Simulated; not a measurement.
Run report: C₂H₁₀AlN, nudged elastic band (part 2 of 2)

The same run, continued: C₂H₁₀AlN; RKS PBE-D4/6-31G*. It belongs to a series of runs on one base structure; here: band between the two ends.

Geometry of the input (Å):
```
Al 0.0357  0.1343  -0.4604
N  1.4409  -0.2714  0.5918
C  -0.7806  -1.3287  -1.5023
C  -0.5741  2.0125  -0.4805
H  0.5705  -0.9419  2.9720
H  0.4363  -1.1443  3.6864
H  1.9627  0.3971  1.1585
H  1.8722  -1.1933  0.6577
H  -1.8465  -1.4588  -1.2407
H  -0.7501  -1.1173  -2.5868
H  -0.2803  -2.2991  -1.3407
H  0.1395  2.6639  -1.0164
H  -1.5525  2.1239  -0.9787
H  -0.6737  2.4231  0.5397
```

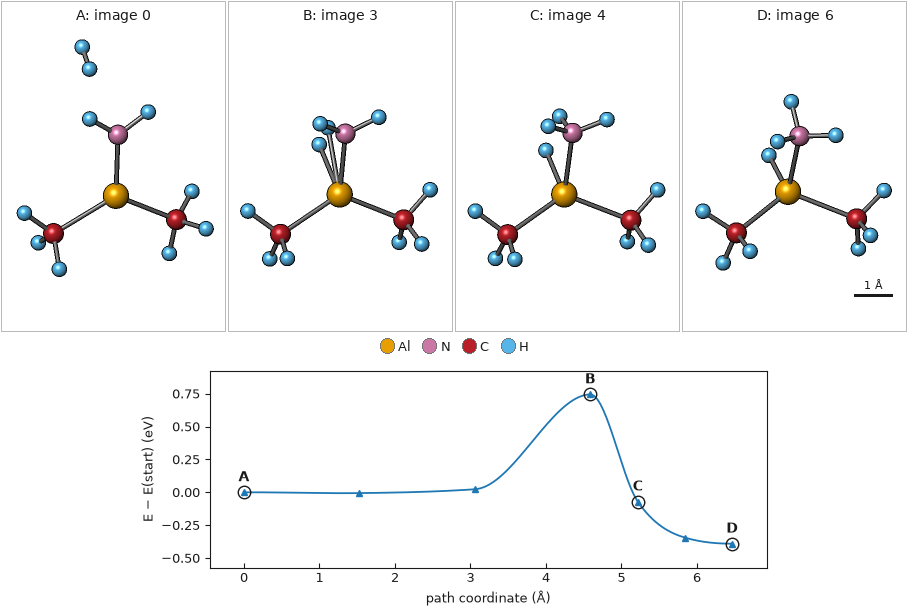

Figure 1. Images of the last band (counted from 0; ball-and-stick, seen at a tilt) above the energy along the path; the line is a cubic interpolation that uses the forces. The highest image is number 3, 0.745 eV above the start and 1.135 eV above the end (the climbing image); the end lies 0.391 eV below the start. The path is 6.47 Å long. The band converged in 20 iterations.

```
Total energy: -10314.45067988 eV, -379.0490710998 hartree
Atom 0 at    -0.112784    -0.003493     0.018759 Å, force     0.010362     0.005484    -0.000917 eV/Å
Atom 1 at     1.611467    -0.334216     0.836307 Å, force    -0.016580    -0.011520    -0.012629 eV/Å
Atom 2 at    -0.710952    -1.431556    -1.200896 Å, force     0.001751     0.011281     0.017521 eV/Å
Atom 3 at    -0.582178     1.906784    -0.100016 Å, force     0.005355    -0.005938    -0.000391 eV/Å
Atom 4 at     0.478065    -0.571808     1.678736 Å, force    -0.006421     0.014746     0.010522 eV/Å
Atom 5 at    -0.530910    -0.561108     1.765219 Å, force     0.015417    -0.007196    -0.006263 eV/Å
Atom 6 at     2.224982     0.422786     1.148618 Å, force    -0.004821    -0.003192     0.003783 eV/Å
Atom 7 at     2.166646    -1.168638     0.630248 Å, force     0.000121     0.002249     0.000009 eV/Å
Atom 8 at    -1.809795    -1.442023    -1.314845 Å, force    -0.000526    -0.001922    -0.001269 eV/Å
Atom 9 at    -0.285638    -1.296378    -2.212949 Å, force     0.001690    -0.000492    -0.005143 eV/Å
Atom 10 at    -0.410259    -2.435788    -0.852627 Å, force    -0.000081    -0.005788    -0.004200 eV/Å
Atom 11 at    -0.184611     2.357336    -1.028848 Å, force     0.000010     0.002135    -0.001837 eV/Å
Atom 12 at    -1.675555     2.063956    -0.112135 Å, force    -0.004225    -0.000356    -0.000417 eV/Å
Atom 13 at    -0.178582     2.494049     0.744227 Å, force    -0.002052     0.000511     0.001231 eV/Å
Dipole moment:     0.398501    -0.021181     0.015774 e Å
this run last wrote the band of iteration 20 to [file]
```

The last band as extended XYZ (Å, eV, eV/Å):
```
14
Properties=species:S:1:pos:R:3:forces:R:3 image=0 energy=-10315.19533
Al    0.0357    0.1343   -0.4604    0.0141  -0.0003  -0.0044
N     1.4409   -0.2714    0.5918   -0.0133   0.0040  -0.0091
C    -0.7806   -1.3287   -1.5023   -0.0001   0.0030   0.0054
C    -0.5741    2.0125   -0.4805    0.0021  -0.0224   0.0064
H     0.5705   -0.9419    2.9720   -0.0005   0.0003  -0.0002
H     0.4363   -1.1443    3.6864   -0.0018  -0.0003   0.0001
H     1.9627    0.3971    1.1585    0.0025   0.0021   0.0044
H     1.8722   -1.1933    0.6577    0.0036  -0.0049   0.0018
H    -1.8465   -1.4588   -1.2407   -0.0076  -0.0016   0.0025
H    -0.7501   -1.1173   -2.5868    0.0025   0.0021  -0.0053
H    -0.2803   -2.2991   -1.3407    0.0038  -0.0037   0.0008
H     0.1395    2.6639   -1.0164    0.0087   0.0085  -0.0151
H    -1.5525    2.1239   -0.9787   -0.0131   0.0051  -0.0046
H    -0.6737    2.4231    0.5397   -0.0010   0.0079   0.0174
14
Properties=species:S:1:pos:R:3:forces:R:3 image=1 energy=-10315.20125
Al    0.1271    0.1286   -0.4316    0.0116   0.0102  -0.0267
N     1.5703   -0.2691    0.5695   -0.0204   0.0020   0.0112
C    -0.6947   -1.3276   -1.4794   -0.0095  -0.0011   0.0122
C    -0.5288    1.9902   -0.3950    0.0018  -0.0445   0.0029
H     0.2197   -0.8953    2.7958   -0.0011  -0.0017   0.0021
H    -0.1402   -1.0769    3.4336    0.0069   0.0000   0.0010
H     2.0809    0.3990    1.1471    0.0012  -0.0074   0.0032
H     2.0030   -1.1904    0.6359    0.0041   0.0050  -0.0039
H    -1.7454   -1.4907   -1.1766    0.0005  -0.0035  -0.0045
H    -0.7139   -1.0954   -2.5599    0.0051   0.0072   0.0047
H    -0.1643   -2.2881   -1.3578    0.0014  -0.0033  -0.0016
H    -0.4094    2.4800   -1.3787   -0.0052   0.0057   0.0053
H    -1.6066    2.0273   -0.1525    0.0081   0.0170  -0.0028
H     0.0022    2.6082    0.3495   -0.0045   0.0145  -0.0031
14
Properties=species:S:1:pos:R:3:forces:R:3 image=2 energy=-10315.17200
Al    0.2072    0.1018   -0.3324    0.0053  -0.0006  -0.0189
N     1.7880   -0.2393    0.4597    0.0038   0.0054   0.0056
C    -0.6765   -1.3845   -1.2841    0.0164   0.0139   0.0031
C    -0.5025    1.9384   -0.1953    0.0070  -0.0068  -0.0146
H    -0.1004   -0.7633    2.2827   -0.0301  -0.0061   0.0213
H    -0.7768   -0.8463    2.6092   -0.0008  -0.0100   0.0317
H     2.3390    0.4441    0.9790    0.0044  -0.0032  -0.0070
H     2.2577   -1.1446    0.4669    0.0018   0.0052  -0.0099
H    -1.7702   -1.3767   -1.1293   -0.0023   0.0001   0.0016
H    -0.5106   -1.3181   -2.3750   -0.0092  -0.0033  -0.0069
H    -0.3011   -2.3705   -0.9580    0.0028  -0.0005  -0.0066
H    -0.3271    2.5077   -1.1267   -0.0071   0.0045   0.0005
H    -1.5937    1.9438   -0.0232    0.0028  -0.0043   0.0020
H    -0.0332    2.5074    0.6263    0.0052   0.0059  -0.0019
14
Properties=species:S:1:pos:R:3:forces:R:3 image=3 energy=-10314.45064
Al   -0.1128   -0.0035    0.0188    0.0104   0.0055  -0.0009
N     1.6115   -0.3342    0.8363   -0.0166  -0.0115  -0.0126
C    -0.7110   -1.4316   -1.2009    0.0018   0.0113   0.0175
C    -0.5822    1.9068   -0.1000    0.0054  -0.0059  -0.0004
H     0.4781   -0.5718    1.6787   -0.0064   0.0147   0.0105
H    -0.5309   -0.5611    1.7652    0.0154  -0.0072  -0.0063
H     2.2250    0.4228    1.1486   -0.0048  -0.0032   0.0038
H     2.1666   -1.1686    0.6302    0.0001   0.0022   0.0000
H    -1.8098   -1.4420   -1.3148   -0.0005  -0.0019  -0.0013
H    -0.2856   -1.2964   -2.2129    0.0017  -0.0005  -0.0051
H    -0.4103   -2.4358   -0.8526   -0.0001  -0.0058  -0.0042
H    -0.1846    2.3573   -1.0288    0.0000   0.0021  -0.0018
H    -1.6756    2.0640   -0.1121   -0.0042  -0.0004  -0.0004
H    -0.1786    2.4940    0.7442   -0.0021   0.0005   0.0012
14
Properties=species:S:1:pos:R:3:forces:R:3 image=4 energy=-10315.26583
Al   -0.3253   -0.0320    0.1306   -0.3074  -0.0302   0.1691
N     1.5765   -0.3568    0.9145   -0.0579  -0.0403   0.1090
C    -0.7082   -1.4302   -1.2170    0.0032   0.0091  -0.0135
C    -0.5787    1.9146   -0.1232    0.0066   0.0073  -0.0304
H     0.9726   -0.6029    1.7336    0.7339  -0.0434   0.0741
H    -0.7717   -0.5159    1.6703   -0.3474   0.0554  -0.1446
H     2.1951    0.4265    1.1505   -0.0422  -0.0009  -0.0028
H     2.1378   -1.1670    0.6315   -0.0326  -0.0001  -0.0059
H    -1.8067   -1.4694   -1.3487    0.0010  -0.0395  -0.0526
H    -0.2699   -1.2844   -2.2194    0.0203   0.0278  -0.0130
H    -0.4087   -2.4336   -0.8603    0.0023   0.0013  -0.0248
H    -0.1682    2.3450   -1.0531    0.0167  -0.0104  -0.0262
H    -1.6690    2.1059   -0.1341    0.0025   0.0624  -0.0207
H    -0.1759    2.5000    0.7248    0.0012   0.0015  -0.0177
14
Properties=species:S:1:pos:R:3:forces:R:3 image=5 energy=-10315.53997
Al   -0.4528   -0.0654    0.2523   -0.0387  -0.0048   0.0332
N     1.5305   -0.3591    0.9417   -0.0174  -0.0016   0.0023
C    -0.7005   -1.4215   -1.1856   -0.0003   0.0057   0.0203
C    -0.5753    1.8876   -0.1207    0.0006  -0.0089   0.0090
H     1.3389   -0.6597    1.9040    0.1129  -0.0237   0.0616
H    -1.0502   -0.5104    1.7077   -0.0858   0.0001   0.0068
H     2.1233    0.4779    0.9889   -0.0257   0.0122  -0.0482
H     2.0660   -1.1054    0.4829   -0.0234   0.0178  -0.0462
H    -1.7826   -1.5058   -1.4057    0.0097  -0.0099  -0.0222
H    -0.2039   -1.2030   -2.1486    0.0244   0.0300   0.0183
H    -0.3818   -2.4331   -0.8688    0.0073  -0.0041  -0.0113
H    -0.1102    2.2290   -1.0634    0.0223  -0.0351  -0.0036
H    -1.6455    2.1653   -0.1830    0.0085   0.0209  -0.0146
H    -0.1560    2.5037    0.6980    0.0058   0.0015  -0.0054
14
Properties=species:S:1:pos:R:3:forces:R:3 image=6 energy=-10315.58596
Al   -0.5500   -0.0954    0.3644    0.0037  -0.0019  -0.0013
N     1.4862   -0.3448    0.8924    0.0022   0.0003   0.0010
C    -0.7006   -1.4139   -1.1247   -0.0054  -0.0259  -0.0169
C    -0.5662    1.8504   -0.0736    0.0014  -0.0019  -0.0075
H     1.5667   -0.6508    1.8689    0.0003   0.0005  -0.0007
H    -1.1936   -0.5337    1.7956   -0.0012   0.0003   0.0037
H     2.0122    0.5320    0.7960   -0.0020  -0.0008  -0.0006
H     1.9459   -1.0511    0.3056   -0.0019  -0.0003  -0.0004
H    -1.7448   -1.4859   -1.4859    0.0289   0.0038   0.0041
H    -0.0880   -1.1485   -2.0087   -0.0150  -0.0060   0.0201
H    -0.4147   -2.4411   -0.8226   -0.0083   0.0295  -0.0073
H     0.0903    2.1073   -0.9277   -0.0018   0.0019   0.0024
H    -1.5809    2.1868   -0.3583   -0.0011   0.0007   0.0018
H    -0.2626    2.4885    0.7784    0.0003  -0.0001   0.0015
```

Key numbers:

```csv
quantity,value
outcome,converged
"highest image above the start",0.745 eV
"highest image above the end",1.135 eV
hardware,"2 threads of AMD EPYC (Zen 4), 16 GiB of memory available, shared host"
wall time,1.7 min (CPU time 3.2 min)
peak memory,0.17 GiB
```

Notes:

Whether the highest image is a saddle point, and of what order, was not checked.
